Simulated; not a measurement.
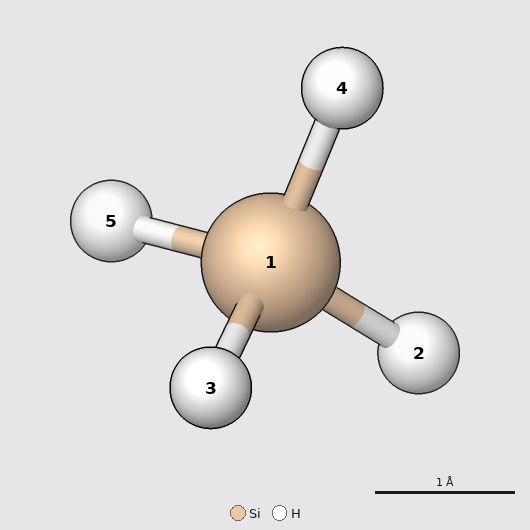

The atoms are numbered. The computed structure is the end point of a PBE0-D4/def2-TZVP optimisation.

Give these bond angles: H2–Si1–H3.

```
    angle  degrees
H2–Si1–H3    109.5
```

Timing: a run of the PBE0-D4/def2-TZVP relaxation behind this (5 atoms in its input) needed 0.8 s on 4 threads of Arm Neoverse V2. The host was shared, so the time is rough. The program was a development build.
